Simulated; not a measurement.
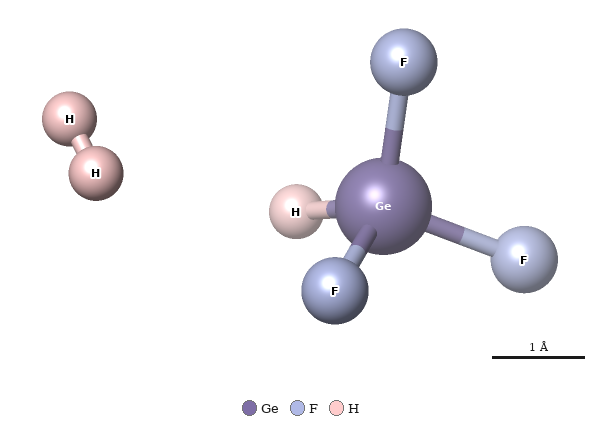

**Figure 1.** The starting structure (ball-and-stick view, seen at a tilt). Sticks mark near contacts.

# GeH3F3: nudged elastic band

- system: GeH3F3
- method: RHF/def2-SVP

It belongs to a series of runs on one base structure; here: band between the two ends.

Input file
```yaml
crystal:
  periodic: [false, false, false]
  atoms:
    - { symbol: Ge, position_ang: [0.442115, -0.029922, -0.184379] }
    - { symbol: F, position_ang: [0.456416, 0.070934, 1.507613] }
    - { symbol: F, position_ang: [2.063897, -0.002026, -0.673853] }
    - { symbol: F, position_ang: [-0.247969, 1.41194, -0.744333] }
    - { symbol: H, position_ang: [-0.283468, -1.247488, -0.681054] }
    - { symbol: H, position_ang: [-2.997644, -0.039998, 1.39202] }
    - { symbol: H, position_ang: [-2.441847, -0.047541, 1.890986] }
basis:
  gaussian: { orbitals: def2-SVP }
hamiltonian:
  xc: hf
neb:
  order_check: false
  images: 7
  f_tol: 0.05
  max_iterations: 60
  final_atoms:
    - { symbol: Ge, position_ang: [-0.63505276, 0.18906856, -0.41134996] }
    - { symbol: F, position_ang: [-0.48478341, -0.93159875, 2.38096405] }
    - { symbol: F, position_ang: [0.59271198, 0.71761004, 0.69155156] }
    - { symbol: F, position_ang: [-0.30180197, 1.09768127, -1.82425522] }
    - { symbol: H, position_ang: [-0.38765028, -1.26853755, -0.72451185] }
    - { symbol: H, position_ang: [-1.97370523, 0.63804458, 0.12745018] }
    - { symbol: H, position_ang: [0.18178166, -0.32636914, 2.26715123] }
  initial_path:
    images:
      - { positions_ang: [[0.442115, -0.029922, -0.184379], [0.456416, 0.070934, 1.507613], [2.063897, -0.002026, -0.673853], [-0.247969, 1.41194, -0.744333], [-0.283468, -1.247488, -0.681054], [-2.997644, -0.039998, 1.39202], [-2.441847, -0.047541, 1.890986]] }
      - { positions_ang: [[0.33408335, -0.02309903, -0.13516569], [0.33031778, 0.05411373, 1.64111894], [1.95029907, -0.00401209, -0.63075024], [-0.37598615, 1.40128624, -0.70160009], [-0.38999035, -1.25222331, -0.64093556], [-2.6886129, -0.02725077, 1.18035693], [-2.16861079, -0.03291577, 1.79397572]] }
      - { positions_ang: [[0.22605169, -0.01627605, -0.08595238], [0.20421956, 0.03729347, 1.77462488], [1.83670114, -0.00599818, -0.58764748], [-0.50400329, 1.39063247, -0.65886718], [-0.49651271, -1.25695862, -0.60081712], [-2.37958181, -0.01450354, 0.96869386], [-1.89537459, -0.01829054, 1.69696543]] }
      - { positions_ang: [[0.11802004, -0.00945308, -0.03673908], [0.07812134, 0.0204732, 1.90813082], [1.72310321, -0.00798427, -0.54454471], [-0.63202044, 1.37997871, -0.61613428], [-0.60303506, -1.26169393, -0.56069868], [-2.07055071, -0.00175632, 0.75703078], [-1.62213838, -0.00366531, 1.59995515]] }
      - { positions_ang: [[0.00998839, -0.0026301, 0.01247423], [-0.04797688, 0.00365294, 2.04163675], [1.60950528, -0.00997037, -0.50144195], [-0.76003758, 1.36932494, -0.57340137], [-0.70955741, -1.26642924, -0.52058024], [-1.76151962, 0.01099091, 0.54536771], [-1.34890218, 0.01095992, 1.50294487]] }
      - { positions_ang: [[-0.1512719, 0.04529456, -0.09348182], [-0.15717851, -0.23015998, 2.12646858], [1.35530695, 0.17192474, -0.20319357], [-0.64547868, 1.30141402, -0.88611483], [-0.62908063, -1.26695632, -0.57156315], [-1.81456602, 0.16775433, 0.44088833], [-0.96623122, -0.07337235, 1.69399646]] }
      - { positions_ang: [[-0.31253219, 0.09321923, -0.19943786], [-0.26638014, -0.46397291, 2.2113004], [1.10110863, 0.35381984, 0.0950548], [-0.53091978, 1.2335031, -1.19882829], [-0.54860384, -1.26748339, -0.62254605], [-1.86761242, 0.32451774, 0.33640895], [-0.58356026, -0.15770461, 1.88504805]] }
      - { positions_ang: [[-0.47379247, 0.14114389, -0.30539391], [-0.37558177, -0.69778583, 2.29613223], [0.84691031, 0.53571494, 0.39330318], [-0.41636087, 1.16559219, -1.51154175], [-0.46812706, -1.26801047, -0.67352895], [-1.92065882, 0.48128116, 0.23192956], [-0.2008893, -0.24203688, 2.07609964]] }
      - { positions_ang: [[-0.63505276, 0.18906856, -0.41134996], [-0.48478341, -0.93159875, 2.38096405], [0.59271198, 0.71761004, 0.69155156], [-0.30180197, 1.09768127, -1.82425522], [-0.38765028, -1.26853755, -0.72451185], [-1.97370523, 0.63804458, 0.12745018], [0.18178166, -0.32636914, 2.26715123]] }
```

Hardware: 1 thread of Arm Neoverse V2, 24 GiB of memory available, shared host.

Launch command:
```bash
dft run input.yaml --threads 1 --pin off --max-ram 2048MiB --backend cpu --events-out ev --progress --plain --runs-dir out
```

Log
```
Engine: dft, aarch64-unknown-linux-gnu
Functional definition: HF
  exchange = exact_x
  correlation = 0
917 factors; integrals over basis functions are off by at most 3.8e-4 eV
mean field evaluation 1: about -64623.7326 eV, gradient 4.2e1 eV
mean field evaluation 2: about -64623.7716 eV, gradient 4.2e1 eV
mean field evaluation 4: about -64626.9490 eV, gradient 2.1e0 eV
mean field evaluation 8: about -64626.9695 eV, gradient 1.3e-4 eV
mean field -64626.96953548 eV, -2374.9973246955 hartree, gradient 1.2e-5 eV, S^2 0.000000; 0 other end points of the search recorded, 0 dependent functions left out
the calculation of the forces begins
reference -64626.96953548 eV, -2374.9973246955 hartree; 31, 31 occupied and 58, 58 virtual orbitals, 917 factors
917 factors; integrals over basis functions are off by at most 1.4e-3 eV
mean field evaluation 16: about -64626.8681 eV, gradient 8.0e-1 eV
mean field -64626.87531935 eV, -2374.9938623167 hartree, gradient 2.7e-5 eV, S^2 0.000000; 0 other end points of the search recorded, 0 dependent functions left out
[... from here on the field's lines of each further geometry are left out, up to the last ...]
NEB iter   1: max|band force component| = 1.109e2 eV/Å  barrier→ = 16.9700 eV  barrier← = 16.8758 eV  Δτ_max = 0.2000 Å  (290 SCF iters)
NEB iter   2: max|band force component| = 5.032e1 eV/Å  barrier→ = 10.0005 eV  barrier← = 9.9062 eV  Δτ_max = 0.2000 Å  (240 SCF iters)
NEB iter   3: max|band force component| = 2.102e1 eV/Å  barrier→ = 3.6256 eV  barrier← = 3.5314 eV  Δτ_max = 0.1996 Å  (224 SCF iters)
NEB iter   4: max|band force component| = 1.000e1 eV/Å  barrier→ = 2.9883 eV  barrier← = 2.8941 eV  Δτ_max = 0.1926 Å  (230 SCF iters)
NEB iter   5: max|band force component| = 5.076e0 eV/Å  barrier→ = 2.9919 eV  barrier← = 2.8977 eV  Δτ_max = 0.1958 Å  (228 SCF iters)
NEB iter   6: max|band force component| = 1.933e0 eV/Å  barrier→ = 2.6903 eV  barrier← = 2.5961 eV  Δτ_max = 0.2000 Å  (230 SCF iters)
NEB iter   7: max|band force component| = 6.631e0 eV/Å  barrier→ = 2.1451 eV  barrier← = 2.0509 eV  Δτ_max = 0.0985 Å  (239 SCF iters)
NEB iter   8: max|band force component| = 5.761e0 eV/Å  barrier→ = 1.8412 eV  barrier← = 1.7470 eV  Δτ_max = 0.0507 Å  (225 SCF iters)
NEB iter   9: max|band force component| = 2.863e0 eV/Å  barrier→ = 1.7589 eV  barrier← = 1.6647 eV  Δτ_max = 0.1010 Å  (232 SCF iters)
NEB iter  10: max|band force component| = 5.684e-1 eV/Å  barrier→ = 1.8372 eV  barrier← = 1.7430 eV  Δτ_max = 0.2000 Å  (225 SCF iters)
NEB iter  11: max|band force component| = 8.055e-1 eV/Å  barrier→ = 1.9824 eV  barrier← = 1.8882 eV  Δτ_max = 0.1032 Å  (219 SCF iters)
NEB iter  12: max|band force component| = 7.745e-1 eV/Å  barrier→ = 1.9475 eV  barrier← = 1.8533 eV  Δτ_max = 0.0999 Å  (222 SCF iters)
NEB iter  13: max|band force component| = 6.584e-1 eV/Å  barrier→ = 1.8739 eV  barrier← = 1.7797 eV  Δτ_max = 0.1006 Å  (226 SCF iters)
NEB iter  14: max|band force component| = 1.356e0 eV/Å  barrier→ = 1.8238 eV  barrier← = 1.7296 eV  CI = image 4  Δτ_max = 0.1004 Å  (228 SCF iters)
NEB iter  15: max|band force component| = 1.199e0 eV/Å  barrier→ = 2.2355 eV  barrier← = 2.1413 eV  CI = image 4  Δτ_max = 0.1032 Å  (225 SCF iters)
NEB iter  16: max|band force component| = 1.187e0 eV/Å  barrier→ = 2.5428 eV  barrier← = 2.4486 eV  CI = image 4  Δτ_max = 0.0503 Å  (226 SCF iters)
NEB iter  17: max|band force component| = 1.101e0 eV/Å  barrier→ = 2.5990 eV  barrier← = 2.5048 eV  CI = image 4  Δτ_max = 0.1011 Å  (232 SCF iters)
NEB iter  18: max|band force component| = 6.587e-1 eV/Å  barrier→ = 2.6838 eV  barrier← = 2.5896 eV  CI = image 4  Δτ_max = 0.0474 Å  (228 SCF iters)
NEB iter  19: max|band force component| = 4.072e-1 eV/Å  barrier→ = 2.6620 eV  barrier← = 2.5678 eV  CI = image 4  Δτ_max = 0.0476 Å  (229 SCF iters)
NEB iter  20: max|band force component| = 1.842e-1 eV/Å  barrier→ = 2.6538 eV  barrier← = 2.5596 eV  CI = image 4  Δτ_max = 0.0259 Å  (232 SCF iters)
NEB iter  21: max|band force component| = 6.875e-2 eV/Å  barrier→ = 2.6498 eV  barrier← = 2.5556 eV  CI = image 4  Δτ_max = 0.0367 Å  (231 SCF iters)
NEB iter  22: max|band force component| = 5.557e-2 eV/Å  barrier→ = 2.6459 eV  barrier← = 2.5517 eV  CI = image 4  Δτ_max = 0.0184 Å  (232 SCF iters)
NEB iter  23: max|band force component| = 6.115e-2 eV/Å  barrier→ = 2.6437 eV  barrier← = 2.5495 eV  CI = image 4  Δτ_max = 0.0092 Å  (233 SCF iters)
NEB iter  24: max|band force component| = 6.225e-2 eV/Å  barrier→ = 2.6425 eV  barrier← = 2.5483 eV  CI = image 4  Δτ_max = 0.0184 Å  (236 SCF iters)
NEB iter  25: max|band force component| = 7.155e-2 eV/Å  barrier→ = 2.6403 eV  barrier← = 2.5461 eV  CI = image 4  Δτ_max = 0.0366 Å  (232 SCF iters)
NEB iter  26: max|band force component| = 7.626e-2 eV/Å  barrier→ = 2.6363 eV  barrier← = 2.5421 eV  CI = image 4  Δτ_max = 0.0369 Å  (234 SCF iters)
NEB iter  27: max|band force component| = 9.551e-2 eV/Å  barrier→ = 2.6328 eV  barrier← = 2.5386 eV  CI = image 4  Δτ_max = 0.0365 Å  (233 SCF iters)
NEB iter  28: max|band force component| = 8.296e-2 eV/Å  barrier→ = 2.6281 eV  barrier← = 2.5339 eV  CI = image 4  Δτ_max = 0.0369 Å  (232 SCF iters)
NEB iter  29: max|band force component| = 9.455e-2 eV/Å  barrier→ = 2.6232 eV  barrier← = 2.5290 eV  CI = image 4  Δτ_max = 0.0508 Å  (235 SCF iters)
NEB iter  30: max|band force component| = 1.057e-1 eV/Å  barrier→ = 2.6169 eV  barrier← = 2.5227 eV  CI = image 4  Δτ_max = 0.0675 Å  (232 SCF iters)
NEB iter  31: max|band force component| = 9.685e-2 eV/Å  barrier→ = 2.6099 eV  barrier← = 2.5157 eV  CI = image 4  Δτ_max = 0.0732 Å  (231 SCF iters)
NEB iter  32: max|band force component| = 9.720e-2 eV/Å  barrier→ = 2.6024 eV  barrier← = 2.5082 eV  CI = image 4  Δτ_max = 0.1457 Å  (231 SCF iters)
NEB iter  33: max|band force component| = 7.365e-2 eV/Å  barrier→ = 2.5930 eV  barrier← = 2.4988 eV  CI = image 4  Δτ_max = 0.1451 Å  (226 SCF iters)
NEB iter  34: max|band force component| = 1.152e-1 eV/Å  barrier→ = 2.5854 eV  barrier← = 2.4912 eV  CI = image 4  Δτ_max = 0.0726 Å  (225 SCF iters)
NEB iter  35: max|band force component| = 8.943e-2 eV/Å  barrier→ = 2.5845 eV  barrier← = 2.4903 eV  CI = image 4  Δτ_max = 0.0732 Å  (231 SCF iters)
NEB iter  36: max|band force component| = 6.883e-2 eV/Å  barrier→ = 2.5845 eV  barrier← = 2.4902 eV  CI = image 4  Δτ_max = 0.0732 Å  (231 SCF iters)
the calculation of the forces begins
reference -64626.78074651 eV, -2374.9903868289 hartree; 31, 31 occupied and 58, 58 virtual orbitals, 920 factors
918 factors; integrals over basis functions are off by at most 1.3e-3 eV
mean field evaluation 1984: about -64620.8325 eV, gradient 4.4e1 eV
mean field -64624.38544918 eV, -2374.9023612756 hartree, gradient 4.7e-5 eV, S^2 0.000000; 1 other end points of the search recorded, 0 dependent functions left out
the calculation of the forces begins
reference -64624.38544918 eV, -2374.9023612756 hartree; 31, 31 occupied and 58, 58 virtual orbitals, 918 factors
NEB iter  37: max|band force component| = 4.994e-2 eV/Å  barrier→ = 2.5841 eV  barrier← = 2.4899 eV  CI = image 4  Δτ_max = 0.0000 Å  (582 SCF iters)
```

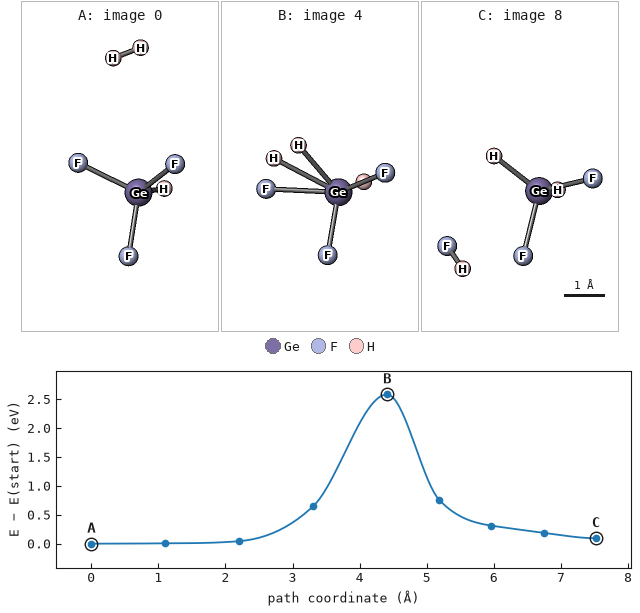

**Figure 2.** Images of the last band (counted from 0; ball-and-stick, seen at a tilt) above the energy along the path; the line is a cubic interpolation that uses the forces. The highest image is number 4, 2.584 eV above the start and 2.490 eV above the end (the climbing image); the end lies 0.094 eV above the start. The path is 7.52 Å long. The band converged in 37 iterations.

```
Total energy: -64624.38544918 eV, -2374.9023612756 hartree
Atom 0 at    -0.264563    -0.064857    -0.066282 Å, force     0.000690     0.003845    -0.007631 eV/Å
Atom 1 at    -0.208729    -0.807597     1.755135 Å, force    -0.014616     0.016755    -0.010307 eV/Å
Atom 2 at     1.304099     0.548257     0.117850 Å, force     0.011930    -0.007359     0.000366 eV/Å
Atom 3 at    -0.880095     1.060801    -1.214991 Å, force    -0.008514    -0.003642     0.006483 eV/Å
Atom 4 at    -0.493554    -1.407754    -0.696276 Å, force     0.007918    -0.001704    -0.000518 eV/Å
Atom 5 at    -1.430722     0.697837     1.006981 Å, force    -0.003834     0.005354     0.000601 eV/Å
Atom 6 at    -1.034936     0.089213     1.604582 Å, force     0.006426    -0.013249     0.011004 eV/Å
Dipole moment:    -0.415497    -0.275593     0.049041 e Å
this run last wrote the band of iteration 37 to [file]
```

The last band as extended XYZ (Å, eV, eV/Å)
```
7
Properties=species:S:1:pos:R:3:forces:R:3 image=0 energy=-64626.96953
Ge    0.4421   -0.0299   -0.1844   -0.0004  -0.0006   0.0004
F     0.4564    0.0709    1.5076   -0.0012   0.0006  -0.0006
F     2.0639   -0.0020   -0.6739    0.0002  -0.0004   0.0008
F    -0.2480    1.4119   -0.7443    0.0012   0.0009  -0.0010
H    -0.2835   -1.2475   -0.6811   -0.0003   0.0005  -0.0006
H    -2.9976   -0.0400    1.3920   -0.0013  -0.0016   0.0008
H    -2.4418   -0.0475    1.8910    0.0018   0.0007   0.0003
7
Properties=species:S:1:pos:R:3:forces:R:3 image=1 energy=-64626.96381
Ge    0.4599   -0.1869   -0.2064   -0.0007   0.0010   0.0009
F     0.4229   -0.2884    1.4845    0.0063   0.0007   0.0002
F     2.0083    0.3671   -0.6135    0.0018  -0.0021  -0.0019
F    -0.6145    1.0483   -0.6430    0.0040   0.0026  -0.0027
H     0.1272   -1.4949   -0.8658   -0.0012   0.0001   0.0002
H    -2.8484    0.5232    1.3860   -0.0046  -0.0025   0.0022
H    -2.5640    0.1474    1.9652   -0.0055   0.0001   0.0010
7
Properties=species:S:1:pos:R:3:forces:R:3 image=2 energy=-64626.92550
Ge    0.3125   -0.3210   -0.2239    0.0076  -0.0026  -0.0117
F     0.0742   -0.6604    1.4199    0.0134   0.0138  -0.0135
F     1.7648    0.5462   -0.3041    0.0422  -0.0329  -0.0323
F    -0.8883    0.7621   -0.7312    0.0057  -0.0102   0.0222
H     0.3036   -1.5770   -1.0449    0.0590  -0.0165  -0.0456
H    -2.4479    0.8855    1.4273   -0.0683   0.0298   0.0274
H    -2.1274    0.4805    1.9640   -0.0595   0.0185   0.0534
7
Properties=species:S:1:pos:R:3:forces:R:3 image=3 energy=-64626.31908
Ge    0.0422   -0.2789   -0.1157    0.2839  -0.2115  -0.1095
F    -0.0778   -0.8193    1.5068    0.1292  -0.0450  -0.2628
F     1.4796    0.6062   -0.0250    0.2366  -0.0900  -0.1840
F    -0.9774    0.8575   -0.8822   -0.0566  -0.1616   0.4228
H    -0.0854   -1.5339   -0.9169    0.2682  -0.1270  -0.2670
H    -1.8500    0.8569    1.2104   -0.3617   0.2501   0.2534
H    -1.5397    0.4274    1.7297   -0.4996   0.3849   0.1471
7
Properties=species:S:1:pos:R:3:forces:R:3 image=4 energy=-64624.38545
Ge   -0.2646   -0.0649   -0.0663    0.0007   0.0038  -0.0076
F    -0.2087   -0.8076    1.7551   -0.0146   0.0168  -0.0103
F     1.3041    0.5483    0.1178    0.0119  -0.0074   0.0004
F    -0.8801    1.0608   -1.2150   -0.0085  -0.0036   0.0065
H    -0.4936   -1.4078   -0.6963    0.0079  -0.0017  -0.0005
H    -1.4307    0.6978    1.0070   -0.0038   0.0054   0.0006
H    -1.0349    0.0892    1.6046    0.0064  -0.0132   0.0110
7
Properties=species:S:1:pos:R:3:forces:R:3 image=5 energy=-64626.21224
Ge   -0.3820    0.1026   -0.2342   -0.2199   0.3006  -0.2889
F    -0.3194   -0.8268    2.0442   -0.1289  -0.0909   0.4455
F     1.2305    0.5294    0.1387   -0.1302   0.0032  -0.0068
F    -0.7645    1.0762   -1.5829    0.1136   0.0942  -0.5574
H    -0.4832   -1.3530   -0.6360    0.0012   0.1369   0.0381
H    -1.3698    0.7286    0.7653    0.1139   0.0115  -0.3391
H    -0.9200   -0.1411    2.0119    0.2503  -0.4556   0.7087
7
Properties=species:S:1:pos:R:3:forces:R:3 image=6 energy=-64626.65740
Ge   -0.4427    0.1673   -0.3836   -0.0199   0.0245  -0.0467
F    -0.3853   -0.9373    2.1592   -0.0261  -0.0464   0.0295
F     1.1118    0.6616    0.1387   -0.0300   0.0207  -0.0009
F    -0.6576    0.9949   -1.8713    0.0403  -0.0073  -0.0786
H    -0.4396   -1.3155   -0.6736   -0.0063   0.0181  -0.0207
H    -1.4764    0.7578    0.5544   -0.0217   0.0184  -0.0569
H    -0.7187   -0.2130    2.5831    0.0635  -0.0279   0.1742
7
Properties=species:S:1:pos:R:3:forces:R:3 image=7 energy=-64626.78075
Ge   -0.5447    0.1780   -0.4164   -0.0228   0.0017  -0.0106
F    -0.5440   -0.9444    2.1958   -0.0472   0.0014   0.0103
F     0.8800    0.7262    0.3764   -0.0432  -0.0032   0.0538
F    -0.5246    1.0132   -1.9162    0.0418   0.0012  -0.0109
H    -0.4095   -1.2966   -0.7183   -0.0081   0.0014  -0.0068
H    -1.7314    0.7030    0.3590   -0.0488   0.0004  -0.0463
H    -0.1342   -0.2635    2.6266    0.1283  -0.0031   0.0105
7
Properties=species:S:1:pos:R:3:forces:R:3 image=8 energy=-64626.87532
Ge   -0.6351    0.1891   -0.4113    0.0034   0.0000   0.0063
F    -0.4848   -0.9316    2.3810   -0.0120  -0.0089  -0.0024
F     0.5927    0.7176    0.6916   -0.0090  -0.0049  -0.0057
F    -0.3018    1.0977   -1.8243    0.0037   0.0040  -0.0022
H    -0.3876   -1.2685   -0.7245    0.0002  -0.0024   0.0001
H    -1.9737    0.6380    0.1275   -0.0021   0.0003   0.0011
H     0.1818   -0.3264    2.2672    0.0160   0.0118   0.0028
```

Summary

```csv
quantity,value
outcome,converged
"highest image above the start",2.584 eV
"highest image above the end",2.490 eV
wall time,7 min
peak memory,0.17 GiB
```

Notes

Whether the highest image is a saddle point, and of what order, was not checked.
